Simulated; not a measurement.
# How the conductance of ZrB2/MoSe2/Hf changes with thickness, part 6 of 6

Aim: the conductance of ZrB2/MoSe2/Hf junctions as the barrier thickens. The lower electrode is ZrB2 AlB2(0001), the upper one Hf hcp(0001); the barrier is MoSe2 3R layers (two layers in the relaxed core). In the first transport cell, after relaxation, the nearest pair of electrode and barrier is B–Se at 3.25 Å, at a slant, too long for a bond, at the lower face and Hf–Se at 2.73 Å, along the normal, at the upper one. A gap without bonds adds to the barrier. All share a net of side 3.18 Å, which strains the lower electrode by +0.0 %, the upper one by -0.6 % and the barrier by -3.6 %, against typed lattice constants near PBE's. The first steps treat the bulk electrodes alone.

PBE+D3(BJ) DFT, plane waves, PAW files (the session's first sound run).

So far, transmission at the Fermi level (a spin, zone mean): step 5 (transmission over a wide range of energy) 3.3e-4; step 6 (conductance on a fine mesh, atomic planes in the barrier 3, gap between the …) 0.0186; step 7 (conductance, 40 atoms) 0.00203; step 11 (a check of the settings, 40 atoms) 3.3e-4. Also channels of the lower lead: step 5 0.340; step 7 0.288; step 11 0.340.

**12. The same cell, other settings, 37 atoms: output.transmission.kmesh = [45, 45]**

This step: PBE DFT, plane waves, PAW files; ballistic transmission by layer matching between semi-infinite leads; changed: output.transmission.kmesh = [45, 45].

System of this step: ZrB2/MoSe2/Hf. The cell holds 37 atoms: 16 B, 7 Zr, 2 Se, 1 Mo and 11 Hf. Cell: a = 3.180 Å, b = 3.180 Å, c = 72.194 Å, α = 90.0°, β = 90.0°, γ = 120.0°. Regions: left electrode, 23 atoms (16 B and 7 Zr); barrier, 3 atoms (2 Se and 1 Mo); right electrode, 11 atoms (11 Hf). Vacuum lies along c.

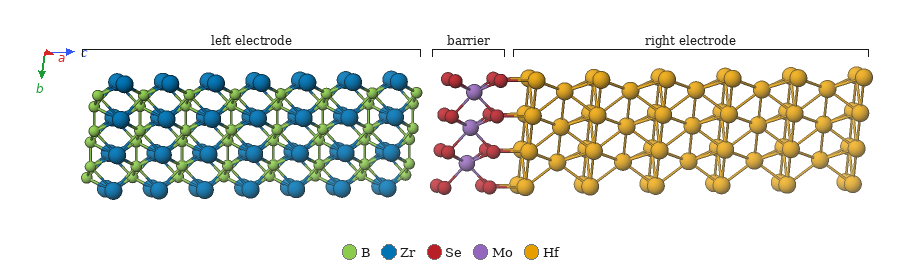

The cell of this step (boron green, zirconium blue, selenium red, molybdenum purple, hafnium orange). Bonds to atoms that aren't drawn are left out. 1×3×1 cells are drawn. Some periodic images of atoms are drawn too.

This run repeats an earlier one, its twin (the conductance run, 3 atomic planes between the electrodes), with one setting changed (output.transmission.kmesh; files written aside). It is meant to test whether the mesh across the current is converged. Where the input is shown as a difference, that is against the step before, not the twin.

File input.yaml:

```yaml
crystal:
  lattice:
    - [3.18, 0.0, 0.0]
    - [-1.59, 2.753960784, 0.0]
    - [0.0, 0.0, 72.1937475269]
  atoms:
    - { symbol: B, position: [0.33333333, 0.66666667, 0.0969613054] }
    - { symbol: B, position: [0.66666667, 0.33333333, 0.0969613054] }
    - { symbol: Zr, position: [0.0, 0.0, 0.1211273832] }
    - { symbol: B, position: [0.33333333, 0.66666667, 0.145293461] }
    - { symbol: B, position: [0.66666667, 0.33333333, 0.145293461] }
    - { symbol: Zr, position: [0.0, 0.0, 0.1694595387] }
    - { symbol: B, position: [0.33333333, 0.66666667, 0.1936256165] }
    - { symbol: B, position: [0.66666667, 0.33333333, 0.1936256165] }
    - { symbol: Zr, position: [0.0, 0.0, 0.2177916943] }
    - { symbol: B, position: [0.33333333, 0.66666667, 0.2419577721] }
    - { symbol: B, position: [0.66666667, 0.33333333, 0.2419577721] }
    - { symbol: Zr, position: [0.0, 0.0, 0.2661238499] }
    - { symbol: B, position: [0.33333333, 0.66666667, 0.2902899277] }
    - { symbol: B, position: [0.66666667, 0.33333333, 0.2902899277] }
    - { symbol: Zr, position: [0.0, 0.0, 0.3144560055] }
    - { symbol: B, position: [0.33333333, 0.66666667, 0.3386220833] }
    - { symbol: B, position: [0.66666667, 0.33333333, 0.3386220833] }
    - { symbol: Zr, position: [0.0, 0.0, 0.3627881611] }
    - { symbol: B, position: [0.33333333, 0.66666667, 0.3869542389] }
    - { symbol: B, position: [0.66666667, 0.33333333, 0.3869542389] }
    - { symbol: Zr, position: [0.0, 0.0, 0.4111203167] }
    - { symbol: B, position: [0.33333333, 0.66666667, 0.43394711] }
    - { symbol: B, position: [0.66666667, 0.33333333, 0.4337952684] }
    - { symbol: Se, position: [0.0, 0.0, 0.4710680564] }
    - { symbol: Mo, position: [0.66666667, 0.33333333, 0.4949071726] }
    - { symbol: Se, position: [0.0, 0.0, 0.5189226457] }
    - { symbol: Hf, position: [0.0, 0.0, 0.556782266] }
    - { symbol: Hf, position: [0.66666667, 0.33333333, 0.590521046] }
    - { symbol: Hf, position: [0.0, 0.0, 0.6252452291] }
    - { symbol: Hf, position: [0.66666667, 0.33333333, 0.6599694123] }
    - { symbol: Hf, position: [0.0, 0.0, 0.6946935955] }
    - { symbol: Hf, position: [0.66666667, 0.33333333, 0.7294177787] }
    - { symbol: Hf, position: [0.0, 0.0, 0.7641419619] }
    - { symbol: Hf, position: [0.66666667, 0.33333333, 0.7988661451] }
    - { symbol: Hf, position: [0.0, 0.0, 0.8335903283] }
    - { symbol: Hf, position: [0.66666667, 0.33333333, 0.8683145114] }
    - { symbol: Hf, position: [0.0, 0.0, 0.9030386946] }
kpoints:
  mp_grid: { grid: [12, 12, 1] }
scf:
  occupations: { method: fermi_dirac, width: 0.1 }
  max_iter: 150
hamiltonian:
  xc: pbe
output:
  transmission:
    kmesh: [45, 45]
    e_range: [-0.26, 0.27]
    de: 0.0375
    leads: [[9, 12], [31, 33]]
```

Launch:

```
dft run input.yaml --threads 4 --pin off --max-ram 10240MiB --backend cpu --events-out ev --progress --plain --runs-dir out
```

Numbers of over 12 decimals in the logs are rounded to 6 here.

What it wrote:

```text
[...]
Crystal: 37 atoms, lattice volume = 632.244 Å³
Basis set: ecut = 420 eV, 12409 PW (Γ)
Bands: 279, of which v1, the nominal top of the filled ones, is band 232 counted from 1 (231 counted from 0)
Symmetry: 6 space group operations
[...]
k-points: 19 of 144 (time reversal used)
[...]
SCF iter   1: F=—  HF=-220630.515854 eV  |F-HF|=—  |Δ(HF+E_count)|=         —  Δρ=1.36e-2  dr2=1.46e2  ethr=1.77e-3  ⟨swp⟩=7.6  Hψ=21296  notcnv=0  defer=95
[...]
SCF iter  13: F=-220629.319645 eV  HF=-220629.319645 eV  |F-HF|=5.35e-8  |Δ(HF+E_count)|=   3.05e-8  Δρ=1.05e-6  dr2=6.38e-8  ethr=2.16e-11  ⟨swp⟩=25.3  Hψ=25933  notcnv=0
SCF 1 converged in 13 iterations: F = -220629.319645 eV  dr2 = 6.38e-8
[...]
transmission: 1019 of 10176 steps passed
transmission: 2042 of 10176 steps passed
[...]
transmission: 10176 of 10176 steps passed
SCF converged after 13 iterations
Free energy (F): -220629.319645 eV
[...]
Internal energy: -220628.771391 eV  (E = F + TS)
E sigma→0 (E₀):  -220629.045518 eV
Entropy (-TS):   -0.548254 eV (-14.818 meV/atom)
Fermi energy:    13.642789 eV
[...]
--- Band table (eV; the first three rows and the last of 19) ---
  k-point 0: bands = [... 228 lower, 14.3123, 14.4417, 14.4632, 14.6124, 14.6124, 14.6196, 14.6196, 14.6916, ... 43 higher]
  k-point 1: bands = [... 228 lower, 14.3241, 14.3439, 14.3955, 14.4490, 14.4795, 14.5306, 14.5848, 14.6103, ... 43 higher]
  k-point 2: bands = [... 228 lower, 13.7060, 13.7670, 13.9329, 13.9805, 14.0328, 14.1926, 14.2320, 14.3920, ... 43 higher]
  k-point 18: bands = [... 228 lower, 12.7523, 13.3681, 13.4945, 13.5224, 13.5502, 13.6301, 13.6622, 13.7016, ... 43 higher]
--- Transmission ---
  basis      : 85 plane waves across, 53 finite elements along
  points     : 192, standing for a mesh of 45 x 45
[...]
filled         : 122.8 meV under the level at which it is neutral
    channels       : 2.582716e-1 a spin
[...]
slowest decay  : 0.0065 /Å at (0.2000, 0.1556)
[...]
filled         : 26.1 meV under the level at which it is neutral
    channels       : 6.666667e-1 a spin
[...]
slowest decay  : 0.0305 /Å at (0.2222, 0.2222)
  junction   : crystal 0 to crystal 1, 21.13 to 49.60 Å
    transmission   : 1.382912e-2 a spin
    conductance    : 1.2427e13 S/m² at 300 K (1.2970e13 on every other energy)
[...]
resistance     : 7.7549e-2 Ω µm² beyond half of each lead's own
```

Run time: 8.9 min. Hardware: 4 threads of Arm Neoverse V1, shared host; peak memory 5 GiB; 32 min of CPU time.

This step gave:

```
free energy                                         : -220629.3196 eV
Fermi energy                                        : 13.64 eV
transmission at the Fermi level (a spin, zone mean) : 0.01383
channels of the lower lead                          : 0.2583
channels of the upper lead                          : 0.6667
potential step in the lower lead                    : 58.4 meV
ballistic conductance of the lower lead             : 2.40e14 S/m²
potential step in the upper lead                    : 23.6 meV
junction conductance                                : 1.24e13 S/m²
error estimates by source, in the log's order       : 4.4, 0.7, 29.5, 18.9 %
resistance-area product beyond the leads            : 0.07755 Ω um²
```

One spin. The transmission, zone mean by energy, zero at the Fermi level:

| energy (eV) | transmission, zone mean |
| --- | --- |
| -0.260 | 0.00339 |
| -0.223 | 0.00639 |
| -0.185 | 0.00597 |
| -0.147 | 0.00490 |
| -0.110 | 0.0130 |
| -0.072 | 0.0156 |
| -0.035 | 0.0138 |
| 0.003 | 0.0138 |
| 0.040 | 0.0140 |
| 0.077 | 0.0146 |
| 0.115 | 0.0155 |
| 0.152 | 0.0171 |
| 0.190 | 0.0199 |
| 0.228 | 0.0311 |
| 0.265 | 0.0427 |

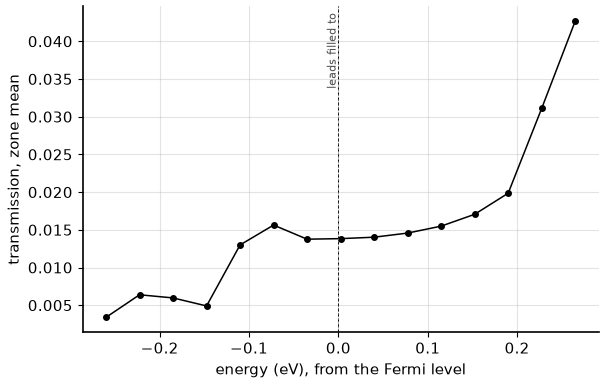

Transmission, zone mean, plotted against energy.

One spin. Table of open channels, zone mean by energy, zero at the Fermi level:

| energy (eV) | lower lead | upper lead |
| --- | --- | --- |
| -0.260 | 0.193 | 0.524 |
| -0.223 | 0.202 | 0.56 |
| -0.185 | 0.190 | 0.575 |
| -0.147 | 0.211 | 0.586 |
| -0.110 | 0.199 | 0.636 |
| -0.072 | 0.249 | 0.624 |
| -0.035 | 0.252 | 0.660 |
| 0.003 | 0.258 | 0.667 |
| 0.040 | 0.303 | 0.684 |
| 0.077 | 0.309 | 0.705 |
| 0.115 | 0.329 | 0.759 |
| 0.152 | 0.323 | 0.818 |
| 0.190 | 0.371 | 0.871 |
| 0.228 | 0.406 | 0.933 |
| 0.265 | 0.44 | 1.01 |

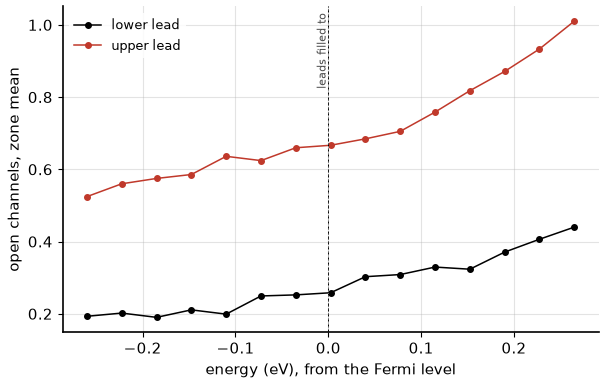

Open channels, zone mean against energy.

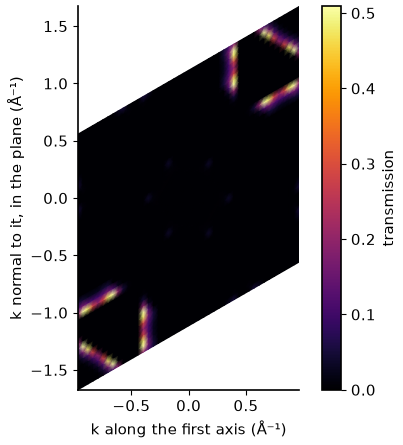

Transmission over k1 and k2. At 0.0025 eV from the Fermi level.

The conductance is 1.2e13 S/m² against 1.7e13 S/m² in the twin: a change of -25 %.

**13. Summary of results**

| Property | Result |
| --- | --- |
| 1/G at 8.87 Å gap | 0.0603 Ω um² |
| 1/G at 21.7 Å gap | 75.0 Ω um² |
| decay constant β | 0.55 Å⁻¹ |

What this shows: A fit of ln G against d gives β = 0.55 Å⁻¹, and step by step the slopes are 0.35 and 0.76 Å⁻¹. They differ by more than a fifth, so the fit is an average; how much of this is a real bend and how much error of the runs wasn't traced. At the Fermi level the layers of the barrier in the wide-window run (6 planes) hold from 0.036 to 0.40 states an eV and atom. The program's largest error estimate on these conductances is 201 %, from the leads' potential steps, in the run that gave 1.3e10 S/m², so that value may be off by a large factor, and what is derived from it shares the doubt. In 3 of these 3 runs a lead's potential steps by more than 25 meV, which the program flags as too much. No spin-orbit coupling, phonons, disorder or image charges enter; the interfaces are ordered, one cell wide and lattice-matched by strain. Semilocal gaps are too small, which can bring a band edge of the barrier nearer to the Fermi level than it is.

[Logs are printed without paths, hosts, clocks, repeated set-up lines and the standing remarks that a program may print on its own settings, such as how far it seeks lower states.]

[Hosts, paths, dates, database ids (printed as entryN), source tags and the programs' standing remarks are cut or masked in the printed files.]
